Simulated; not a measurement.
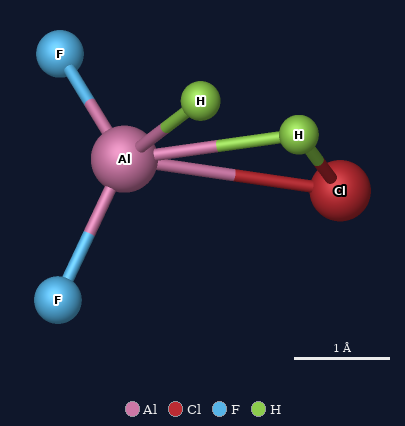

*The input geometry (ball-and-stick view, seen at a tilt). Sticks mark near contacts.*

Bond lengths as drawn: Al–Cl 2.39 Å, Al–F 1.65 Å, Al–H 1.64 to 1.94 Å and Cl–H 1.43 Å.

**Molecular dynamics, with input and output: AlH2ClF2 (part 1 of 5)**

AlH2ClF2, computed with RKS PBE0-D4/def2-SVP.

It belongs to a series of runs on one base structure; here: dynamics from the highest image of the converged band.

Output:
```
Engine: dft, aarch64-unknown-linux-gnu
Functional definition: PBE0
  parameter a = 0.25
  parameter kappa = 0.804
  parameter beta = 0.06672455060314922
  exchange = (1 - a)*pbe_x(kappa = kappa, mu = beta*pi^2/3) + a*exact_x
  correlation = pbe_c(beta = beta)
722 factors; integrals over basis functions are off by at most 3.1e-4 eV
mean field evaluation 1: about -24563.4841 eV, gradient 4.6e1 eV
mean field evaluation 2: about -24558.0823 eV, gradient 7.6e1 eV
mean field evaluation 4: about -24566.9292 eV, gradient 5.1e-1 eV
mean field evaluation 8: about -24566.9439 eV, gradient 7.1e-3 eV
mean field -24566.94388481 eV, -902.8185356940 hartree, gradient 2.2e-5 eV, S^2 0.000000; 0 other end points of the search recorded, 0 dependent functions left out
the calculation of the forces begins
reference -24566.94391325 eV, -902.8185367392 hartree; 25, 25 occupied and 49, 49 virtual orbitals, 722 factors
md step     0: t =     0.00 fs  T =   100.0 K  F+E_penalty+E_count = -24567.03185290 eV  E_kin = 0.051704 eV  conserved = -24566.98014890 eV  (24 SCF iters)
these checks for a lower state are left out or cut short: starts, cluster_reference, orbital_swaps, neighbouring_geometries, increment
722 factors; integrals over basis functions are off by at most 3.1e-4 eV
mean field evaluation 16: about -24566.9427 eV, gradient 4.3e-1 eV
mean field -24566.94343824 eV, -902.8185192828 hartree, gradient 7.0e-6 eV, S^2 0.000000; 0 other end points of the search recorded, 0 dependent functions left out
the calculation of the forces begins
reference -24566.94346669 eV, -902.8185203283 hartree; 25, 25 occupied and 49, 49 virtual orbitals, 722 factors
md step     1: t =     0.50 fs  T =    99.2 K  F+E_penalty+E_count = -24567.03142513 eV  E_kin = 0.051284 eV  conserved = -24566.98014107 eV  (24 SCF iters)
[... from here on the SCF iterations and repeated set-up lines of each step are left out, up to the last step ...]
md step     2: t =     1.00 fs  T =    97.2 K  F+E_penalty+E_count = -24567.03037998 eV  E_kin = 0.050250 eV  conserved = -24566.98012982 eV  (24 SCF iters)
md step     3: t =     1.50 fs  T =    94.3 K  F+E_penalty+E_count = -24567.02887214 eV  E_kin = 0.048756 eV  conserved = -24566.98011663 eV  (24 SCF iters)
md step     4: t =     2.00 fs  T =    90.9 K  F+E_penalty+E_count = -24567.02709190 eV  E_kin = 0.046990 eV  conserved = -24566.98010236 eV  (24 SCF iters)
md step     5: t =     2.50 fs  T =    87.3 K  F+E_penalty+E_count = -24567.02524989 eV  E_kin = 0.045162 eV  conserved = -24566.98008791 eV  (24 SCF iters)
md step     6: t =     3.00 fs  T =    84.1 K  F+E_penalty+E_count = -24567.02356188 eV  E_kin = 0.043488 eV  conserved = -24566.98007408 eV  (24 SCF iters)
md step     7: t =     3.50 fs  T =    81.6 K  F+E_penalty+E_count = -24567.02223574 eV  E_kin = 0.042174 eV  conserved = -24566.98006162 eV  (24 SCF iters)
md step     8: t =     4.00 fs  T =    80.1 K  F+E_penalty+E_count = -24567.02146044 eV  E_kin = 0.041409 eV  conserved = -24566.98005097 eV  (24 SCF iters)
md step     9: t =     4.50 fs  T =    80.0 K  F+E_penalty+E_count = -24567.02139823 eV  E_kin = 0.041356 eV  conserved = -24566.98004246 eV  (24 SCF iters)
md step    10: t =     5.00 fs  T =    81.5 K  F+E_penalty+E_count = -24567.02217920 eV  E_kin = 0.042143 eV  conserved = -24566.98003625 eV  (24 SCF iters)
md step    11: t =     5.50 fs  T =    84.8 K  F+E_penalty+E_count = -24567.02389856 eV  E_kin = 0.043866 eV  conserved = -24566.98003241 eV  (24 SCF iters)
md step    12: t =     6.00 fs  T =    90.1 K  F+E_penalty+E_count = -24567.02661606 eV  E_kin = 0.046585 eV  conserved = -24566.98003087 eV  (23 SCF iters)
md step    13: t =     6.50 fs  T =    97.3 K  F+E_penalty+E_count = -24567.03035728 eV  E_kin = 0.050326 eV  conserved = -24566.98003134 eV  (23 SCF iters)
md step    14: t =     7.00 fs  T =   106.5 K  F+E_penalty+E_count = -24567.03511728 eV  E_kin = 0.055083 eV  conserved = -24566.98003421 eV  (23 SCF iters)
md step    15: t =     7.50 fs  T =   117.6 K  F+E_penalty+E_count = -24567.04086218 eV  E_kin = 0.060823 eV  conserved = -24566.98003882 eV  (23 SCF iters)
md step    16: t =     8.00 fs  T =   130.5 K  F+E_penalty+E_count = -24567.04753430 eV  E_kin = 0.067489 eV  conserved = -24566.98004541 eV  (23 SCF iters)
md step    17: t =     8.50 fs  T =   145.1 K  F+E_penalty+E_count = -24567.05505318 eV  E_kin = 0.074999 eV  conserved = -24566.98005423 eV  (28 SCF iters)
md step    18: t =     9.00 fs  T =   161.0 K  F+E_penalty+E_count = -24567.06331564 eV  E_kin = 0.083250 eV  conserved = -24566.98006572 eV  (28 SCF iters)
md step    19: t =     9.50 fs  T =   178.2 K  F+E_penalty+E_count = -24567.07219278 eV  E_kin = 0.092112 eV  conserved = -24566.98008059 eV  (25 SCF iters)
md step    20: t =    10.00 fs  T =   196.2 K  F+E_penalty+E_count = -24567.08152514 eV  E_kin = 0.101426 eV  conserved = -24566.98009948 eV  (28 SCF iters)
md step    21: t =    10.50 fs  T =   214.7 K  F+E_penalty+E_count = -24567.09111921 eV  E_kin = 0.110997 eV  conserved = -24566.98012247 eV  (28 SCF iters)
md step    22: t =    11.00 fs  T =   233.3 K  F+E_penalty+E_count = -24567.10075358 eV  E_kin = 0.120605 eV  conserved = -24566.98014812 eV  (28 SCF iters)
md step    23: t =    11.50 fs  T =   251.5 K  F+E_penalty+E_count = -24567.11020703 eV  E_kin = 0.130034 eV  conserved = -24566.98017260 eV  (28 SCF iters)
md step    24: t =    12.00 fs  T =   269.1 K  F+E_penalty+E_count = -24567.11932110 eV  E_kin = 0.139132 eV  conserved = -24566.98018912 eV  (29 SCF iters)
md step    25: t =    12.50 fs  T =   286.1 K  F+E_penalty+E_count = -24567.12810506 eV  E_kin = 0.147918 eV  conserved = -24566.98018723 eV  (28 SCF iters)
md step    26: t =    13.00 fs  T =   303.1 K  F+E_penalty+E_count = -24567.13688538 eV  E_kin = 0.156730 eV  conserved = -24566.98015523 eV  (28 SCF iters)
md step    27: t =    13.50 fs  T =   321.8 K  F+E_penalty+E_count = -24567.14646307 eV  E_kin = 0.166377 eV  conserved = -24566.98008583 eV  (28 SCF iters)
md step    28: t =    14.00 fs  T =   344.6 K  F+E_penalty+E_count = -24567.15818170 eV  E_kin = 0.178195 eV  conserved = -24566.97998714 eV  (28 SCF iters)
md step    29: t =    14.50 fs  T =   375.0 K  F+E_penalty+E_count = -24567.17376419 eV  E_kin = 0.193876 eV  conserved = -24566.97988799 eV  (28 SCF iters)
md step    30: t =    15.00 fs  T =   415.9 K  F+E_penalty+E_count = -24567.19484734 eV  E_kin = 0.215015 eV  conserved = -24566.97983194 eV  (29 SCF iters)
md step    31: t =    15.50 fs  T =   469.0 K  F+E_penalty+E_count = -24567.22232254 eV  E_kin = 0.242467 eV  conserved = -24566.97985541 eV  (28 SCF iters)
md step    32: t =    16.00 fs  T =   533.5 K  F+E_penalty+E_count = -24567.25580704 eV  E_kin = 0.275845 eV  conserved = -24566.97996243 eV  (28 SCF iters)
md step    33: t =    16.50 fs  T =   606.3 K  F+E_penalty+E_count = -24567.29360626 eV  E_kin = 0.313489 eV  conserved = -24566.98011734 eV  (28 SCF iters, 3 dispersion substeps)
md step    34: t =    17.00 fs  T =   682.7 K  F+E_penalty+E_count = -24567.33327033 eV  E_kin = 0.353008 eV  conserved = -24566.98026268 eV  (29 SCF iters, 3 dispersion substeps)
md step    35: t =    17.50 fs  T =   758.4 K  F+E_penalty+E_count = -24567.37248060 eV  E_kin = 0.392132 eV  conserved = -24566.98034822 eV  (29 SCF iters, 3 dispersion substeps)
md step    36: t =    18.00 fs  T =   830.7 K  F+E_penalty+E_count = -24567.40983126 eV  E_kin = 0.429480 eV  conserved = -24566.98035156 eV  (29 SCF iters, 3 dispersion substeps)
md step    37: t =    18.50 fs  T =   899.2 K  F+E_penalty+E_count = -24567.44519863 eV  E_kin = 0.464919 eV  conserved = -24566.98027960 eV  (24 SCF iters, 3 dispersion substeps)
md step    38: t =    19.00 fs  T =   966.1 K  F+E_penalty+E_count = -24567.47965357 eV  E_kin = 0.499494 eV  conserved = -24566.98015963 eV  (28 SCF iters, 3 dispersion substeps)
md step    39: t =    19.50 fs  T =  1034.8 K  F+E_penalty+E_count = -24567.51504248 eV  E_kin = 0.535013 eV  conserved = -24566.98002910 eV  (28 SCF iters, 3 dispersion substeps)
md step    40: t =    20.00 fs  T =  1109.1 K  F+E_penalty+E_count = -24567.55339651 eV  E_kin = 0.573468 eV  conserved = -24566.97992899 eV  (28 SCF iters, 3 dispersion substeps)
md step    41: t =    20.50 fs  T =  1192.1 K  F+E_penalty+E_count = -24567.59628479 eV  E_kin = 0.616385 eV  conserved = -24566.97990016 eV  (28 SCF iters, 3 dispersion substeps)
md step    42: t =    21.00 fs  T =  1284.6 K  F+E_penalty+E_count = -24567.64418515 eV  E_kin = 0.664207 eV  conserved = -24566.97997839 eV  (28 SCF iters, 3 dispersion substeps)
md step    43: t =    21.50 fs  T =  1384.4 K  F+E_penalty+E_count = -24567.69595858 eV  E_kin = 0.715776 eV  conserved = -24566.98018264 eV  (28 SCF iters, 3 dispersion substeps)
md step    44: t =    22.00 fs  T =  1485.6 K  F+E_penalty+E_count = -24567.74861813 eV  E_kin = 0.768128 eV  conserved = -24566.98048999 eV  (28 SCF iters, 3 dispersion substeps)
md step    45: t =    22.50 fs  T =  1580.1 K  F+E_penalty+E_count = -24567.79777121 eV  E_kin = 0.816966 eV  conserved = -24566.98080484 eV  (28 SCF iters, 3 dispersion substeps)
md step    46: t =    23.00 fs  T =  1659.8 K  F+E_penalty+E_count = -24567.83916120 eV  E_kin = 0.858206 eV  conserved = -24566.98095548 eV  (27 SCF iters, 3 dispersion substeps)
md step    47: t =    23.50 fs  T =  1722.2 K  F+E_penalty+E_count = -24567.87123130 eV  E_kin = 0.890452 eV  conserved = -24566.98077954 eV  (27 SCF iters, 3 dispersion substeps)
md step    48: t =    24.00 fs  T =  1773.6 K  F+E_penalty+E_count = -24567.89731731 eV  E_kin = 0.917008 eV  conserved = -24566.98030906 eV  (28 SCF iters, 3 dispersion substeps)
md step    49: t =    24.50 fs  T =  1827.6 K  F+E_penalty+E_count = -24567.92483253 eV  E_kin = 0.944952 eV  conserved = -24566.97988012 eV  (27 SCF iters, 3 dispersion substeps)
md step    50: t =    25.00 fs  T =  1896.0 K  F+E_penalty+E_count = -24567.96020712 eV  E_kin = 0.980313 eV  conserved = -24566.97989458 eV  (28 SCF iters, 3 dispersion substeps)
md step    51: t =    25.50 fs  T =  1978.2 K  F+E_penalty+E_count = -24568.00317676 eV  E_kin = 1.022791 eV  conserved = -24566.98038543 eV  (28 SCF iters, 3 dispersion substeps)
md step    52: t =    26.00 fs  T =  2060.7 K  F+E_penalty+E_count = -24568.04641244 eV  E_kin = 1.065450 eV  conserved = -24566.98096224 eV  (28 SCF iters, 3 dispersion substeps)
md step    53: t =    26.50 fs  T =  2127.4 K  F+E_penalty+E_count = -24568.08117485 eV  E_kin = 1.099950 eV  conserved = -24566.98122447 eV  (28 SCF iters, 3 dispersion substeps)
md step    54: t =    27.00 fs  T =  2170.4 K  F+E_penalty+E_count = -24568.10327065 eV  E_kin = 1.122189 eV  conserved = -24566.98108149 eV  (28 SCF iters, 3 dispersion substeps)
md step    55: t =    27.50 fs  T =  2193.1 K  F+E_penalty+E_count = -24568.11464047 eV  E_kin = 1.133943 eV  conserved = -24566.98069728 eV  (24 SCF iters, 3 dispersion substeps)
md step    56: t =    28.00 fs  T =  2206.2 K  F+E_penalty+E_count = -24568.12101626 eV  E_kin = 1.140718 eV  conserved = -24566.98029795 eV  (28 SCF iters, 3 dispersion substeps)
md step    57: t =    28.50 fs  T =  2221.0 K  F+E_penalty+E_count = -24568.12838718 eV  E_kin = 1.148345 eV  conserved = -24566.98004258 eV  (28 SCF iters, 3 dispersion substeps)
md step    58: t =    29.00 fs  T =  2244.5 K  F+E_penalty+E_count = -24568.14047569 eV  E_kin = 1.160477 eV  conserved = -24566.97999907 eV  (28 SCF iters, 3 dispersion substeps)
md step    59: t =    29.50 fs  T =  2277.7 K  F+E_penalty+E_count = -24568.15783652 eV  E_kin = 1.177653 eV  conserved = -24566.98018315 eV  (28 SCF iters, 3 dispersion substeps)
md step    60: t =    30.00 fs  T =  2315.4 K  F+E_penalty+E_count = -24568.17769953 eV  E_kin = 1.197131 eV  conserved = -24566.98056881 eV  (28 SCF iters, 3 dispersion substeps)
md step    61: t =    30.50 fs  T =  2346.5 K  F+E_penalty+E_count = -24568.19427224 eV  E_kin = 1.213247 eV  conserved = -24566.98102543 eV  (28 SCF iters, 3 dispersion substeps)
md step    62: t =    31.00 fs  T =  2358.5 K  F+E_penalty+E_count = -24568.20072143 eV  E_kin = 1.219422 eV  conserved = -24566.98129920 eV  (28 SCF iters, 3 dispersion substeps)
md step    63: t =    31.50 fs  T =  2344.3 K  F+E_penalty+E_count = -24568.19322928 eV  E_kin = 1.212110 eV  conserved = -24566.98111974 eV  (28 SCF iters, 3 dispersion substeps)
md step    64: t =    32.00 fs  T =  2310.2 K  F+E_penalty+E_count = -24568.17496575 eV  E_kin = 1.194488 eV  conserved = -24566.98047726 eV  (28 SCF iters, 3 dispersion substeps)
md step    65: t =    32.50 fs  T =  2274.5 K  F+E_penalty+E_count = -24568.15582634 eV  E_kin = 1.176005 eV  conserved = -24566.97982177 eV  (28 SCF iters, 3 dispersion substeps)
md step    66: t =    33.00 fs  T =  2254.8 K  F+E_penalty+E_count = -24568.14556735 eV  E_kin = 1.165818 eV  conserved = -24566.97974916 eV  (28 SCF iters, 3 dispersion substeps)
md step    67: t =    33.50 fs  T =  2253.1 K  F+E_penalty+E_count = -24568.14526538 eV  E_kin = 1.164938 eV  conserved = -24566.98032698 eV  (28 SCF iters, 3 dispersion substeps)
md step    68: t =    34.00 fs  T =  2253.9 K  F+E_penalty+E_count = -24568.14638203 eV  E_kin = 1.165376 eV  conserved = -24566.98100554 eV  (28 SCF iters, 3 dispersion substeps)
md step    69: t =    34.50 fs  T =  2238.4 K  F+E_penalty+E_count = -24568.13861741 eV  E_kin = 1.157360 eV  conserved = -24566.98125722 eV  (28 SCF iters, 3 dispersion substeps)
md step    70: t =    35.00 fs  T =  2198.7 K  F+E_penalty+E_count = -24568.11782559 eV  E_kin = 1.136816 eV  conserved = -24566.98100916 eV  (28 SCF iters, 3 dispersion substeps)
md step    71: t =    35.50 fs  T =  2141.0 K  F+E_penalty+E_count = -24568.08750795 eV  E_kin = 1.106996 eV  conserved = -24566.98051210 eV  (28 SCF iters, 3 dispersion substeps)
md step    72: t =    36.00 fs  T =  2079.4 K  F+E_penalty+E_count = -24568.05520688 eV  E_kin = 1.075157 eV  conserved = -24566.98004964 eV  (28 SCF iters, 3 dispersion substeps)
md step    73: t =    36.50 fs  T =  2027.4 K  F+E_penalty+E_count = -24568.02803161 eV  E_kin = 1.048240 eV  conserved = -24566.97979192 eV  (25 SCF iters, 3 dispersion substeps)
md step    74: t =    37.00 fs  T =  1992.4 K  F+E_penalty+E_count = -24568.00993988 eV  E_kin = 1.030139 eV  conserved = -24566.97980109 eV  (28 SCF iters, 3 dispersion substeps)
md step    75: t =    37.50 fs  T =  1974.2 K  F+E_penalty+E_count = -24568.00082924 eV  E_kin = 1.020755 eV  conserved = -24566.98007431 eV  (28 SCF iters, 3 dispersion substeps)
md step    76: t =    38.00 fs  T =  1965.0 K  F+E_penalty+E_count = -24567.99652732 eV  E_kin = 1.015991 eV  conserved = -24566.98053670 eV  (28 SCF iters, 3 dispersion substeps)
md step    77: t =    38.50 fs  T =  1951.5 K  F+E_penalty+E_count = -24567.98997408 eV  E_kin = 1.008997 eV  conserved = -24566.98097690 eV  (28 SCF iters, 3 dispersion substeps)
md step    78: t =    39.00 fs  T =  1921.6 K  F+E_penalty+E_count = -24567.97463457 eV  E_kin = 0.993554 eV  conserved = -24566.98108080 eV  (28 SCF iters, 3 dispersion substeps)
md step    79: t =    39.50 fs  T =  1873.6 K  F+E_penalty+E_count = -24567.94936776 eV  E_kin = 0.968733 eV  conserved = -24566.98063504 eV  (28 SCF iters, 3 dispersion substeps)
md step    80: t =    40.00 fs  T =  1820.9 K  F+E_penalty+E_count = -24567.92130677 eV  E_kin = 0.941455 eV  conserved = -24566.97985167 eV  (28 SCF iters, 3 dispersion substeps)
md step    81: t =    40.50 fs  T =  1785.0 K  F+E_penalty+E_count = -24567.90228207 eV  E_kin = 0.922903 eV  conserved = -24566.97937892 eV  (28 SCF iters, 3 dispersion substeps)
md step    82: t =    41.00 fs  T =  1778.6 K  F+E_penalty+E_count = -24567.89927546 eV  E_kin = 0.919601 eV  conserved = -24566.97967426 eV  (28 SCF iters, 3 dispersion substeps)
md step    83: t =    41.50 fs  T =  1793.9 K  F+E_penalty+E_count = -24567.90794323 eV  E_kin = 0.927505 eV  conserved = -24566.98043811 eV  (28 SCF iters, 3 dispersion substeps)
md step    84: t =    42.00 fs  T =  1810.0 K  F+E_penalty+E_count = -24567.91684585 eV  E_kin = 0.935856 eV  conserved = -24566.98098988 eV  (28 SCF iters, 3 dispersion substeps)
md step    85: t =    42.50 fs  T =  1811.0 K  F+E_penalty+E_count = -24567.91732837 eV  E_kin = 0.936336 eV  conserved = -24566.98099194 eV  (28 SCF iters, 3 dispersion substeps)
md step    86: t =    43.00 fs  T =  1795.5 K  F+E_penalty+E_count = -24567.90890791 eV  E_kin = 0.928325 eV  conserved = -24566.98058339 eV  (28 SCF iters, 3 dispersion substeps)
md step    87: t =    43.50 fs  T =  1774.5 K  F+E_penalty+E_count = -24567.89757238 eV  E_kin = 0.917489 eV  conserved = -24566.98008369 eV  (28 SCF iters, 3 dispersion substeps)
md step    88: t =    44.00 fs  T =  1762.4 K  F+E_penalty+E_count = -24567.89094770 eV  E_kin = 0.911207 eV  conserved = -24566.97974072 eV  (28 SCF iters, 3 dispersion substeps)
md step    89: t =    44.50 fs  T =  1769.0 K  F+E_penalty+E_count = -24567.89430717 eV  E_kin = 0.914636 eV  conserved = -24566.97967081 eV  (29 SCF iters, 3 dispersion substeps)
md step    90: t =    45.00 fs  T =  1796.4 K  F+E_penalty+E_count = -24567.90871796 eV  E_kin = 0.928821 eV  conserved = -24566.97989727 eV  (28 SCF iters, 3 dispersion substeps)
md step    91: t =    45.50 fs  T =  1838.0 K  F+E_penalty+E_count = -24567.93068217 eV  E_kin = 0.950314 eV  conserved = -24566.98036785 eV  (24 SCF iters, 3 dispersion substeps)
md step    92: t =    46.00 fs  T =  1880.0 K  F+E_penalty+E_count = -24567.95293697 eV  E_kin = 0.972024 eV  conserved = -24566.98091320 eV  (28 SCF iters, 3 dispersion substeps)
md step    93: t =    46.50 fs  T =  1907.0 K  F+E_penalty+E_count = -24567.96720916 eV  E_kin = 0.985977 eV  conserved = -24566.98123225 eV  (28 SCF iters, 3 dispersion substeps)
md step    94: t =    47.00 fs  T =  1910.8 K  F+E_penalty+E_count = -24567.96898621 eV  E_kin = 0.987959 eV  conserved = -24566.98102682 eV  (28 SCF iters, 3 dispersion substeps)
md step    95: t =    47.50 fs  T =  1898.3 K  F+E_penalty+E_count = -24567.96182862 eV  E_kin = 0.981507 eV  conserved = -24566.98032175 eV  (28 SCF iters, 3 dispersion substeps)
md step    96: t =    48.00 fs  T =  1889.3 K  F+E_penalty+E_count = -24567.95651742 eV  E_kin = 0.976852 eV  conserved = -24566.97966506 eV  (30 SCF iters, 3 dispersion substeps)
md step    97: t =    48.50 fs  T =  1901.3 K  F+E_penalty+E_count = -24567.96276538 eV  E_kin = 0.983067 eV  conserved = -24566.97969854 eV  (28 SCF iters, 3 dispersion substeps)
md step    98: t =    49.00 fs  T =  1933.4 K  F+E_penalty+E_count = -24567.98005197 eV  E_kin = 0.999654 eV  conserved = -24566.98039804 eV  (28 SCF iters, 3 dispersion substeps)
md step    99: t =    49.50 fs  T =  1966.7 K  F+E_penalty+E_count = -24567.99796058 eV  E_kin = 1.016856 eV  conserved = -24566.98110446 eV  (28 SCF iters, 3 dispersion substeps)
md step   100: t =    50.00 fs  T =  1981.1 K  F+E_penalty+E_count = -24568.00561451 eV  E_kin = 1.024321 eV  conserved = -24566.98129323 eV  (28 SCF iters, 3 dispersion substeps)
md step   101: t =    50.50 fs  T =  1970.2 K  F+E_penalty+E_count = -24567.99965199 eV  E_kin = 1.018686 eV  conserved = -24566.98096558 eV  (27 SCF iters, 3 dispersion substeps)
md step   102: t =    51.00 fs  T =  1942.3 K  F+E_penalty+E_count = -24567.98468560 eV  E_kin = 1.004259 eV  conserved = -24566.98042682 eV  (28 SCF iters, 3 dispersion substeps)
md step   103: t =    51.50 fs  T =  1912.6 K  F+E_penalty+E_count = -24567.96886005 eV  E_kin = 0.988886 eV  conserved = -24566.97997435 eV  (28 SCF iters, 3 dispersion substeps)
md step   104: t =    52.00 fs  T =  1894.2 K  F+E_penalty+E_count = -24567.95914840 eV  E_kin = 0.979374 eV  conserved = -24566.97977452 eV  (28 SCF iters, 3 dispersion substeps)
md step   105: t =    52.50 fs  T =  1893.0 K  F+E_penalty+E_count = -24567.95863676 eV  E_kin = 0.978756 eV  conserved = -24566.97988037 eV  (28 SCF iters, 3 dispersion substeps)
md step   106: t =    53.00 fs  T =  1905.9 K  F+E_penalty+E_count = -24567.96567182 eV  E_kin = 0.985409 eV  conserved = -24566.98026284 eV  (28 SCF iters, 3 dispersion substeps)
md step   107: t =    53.50 fs  T =  1921.6 K  F+E_penalty+E_count = -24567.97431937 eV  E_kin = 0.993533 eV  conserved = -24566.98078628 eV  (28 SCF iters, 3 dispersion substeps)
md step   108: t =    54.00 fs  T =  1925.2 K  F+E_penalty+E_count = -24567.97658592 eV  E_kin = 0.995408 eV  conserved = -24566.98117758 eV  (28 SCF iters, 3 dispersion substeps)
md step   109: t =    54.50 fs  T =  1906.4 K  F+E_penalty+E_count = -24567.96680013 eV  E_kin = 0.985691 eV  conserved = -24566.98110902 eV  (24 SCF iters, 3 dispersion substeps)
md step   110: t =    55.00 fs  T =  1868.4 K  F+E_penalty+E_count = -24567.94649614 eV  E_kin = 0.966016 eV  conserved = -24566.98047986 eV  (28 SCF iters, 3 dispersion substeps)
md step   111: t =    55.50 fs  T =  1829.2 K  F+E_penalty+E_count = -24567.92546485 eV  E_kin = 0.945756 eV  conserved = -24566.97970922 eV  (28 SCF iters, 3 dispersion substeps)
md step   112: t =    56.00 fs  T =  1809.7 K  F+E_penalty+E_count = -24567.91520999 eV  E_kin = 0.935706 eV  conserved = -24566.97950405 eV  (28 SCF iters, 3 dispersion substeps)
md step   113: t =    56.50 fs  T =  1815.5 K  F+E_penalty+E_count = -24567.91874529 eV  E_kin = 0.938673 eV  conserved = -24566.98007239 eV  (28 SCF iters, 3 dispersion substeps)
```

Run time: the PBE0-D4/def2-SVP dynamics run behind this (6 atoms in its input) took 8.4 min of wall time on one thread of Arm Neoverse V1, with a peak memory of 0.13 GiB. Launch command: `dft run input.yaml --threads 1 --pin off --max-ram 2048MiB --backend cpu --events-out ev --progress --plain --runs-dir out`. The host was shared with other jobs. The program was a development build.
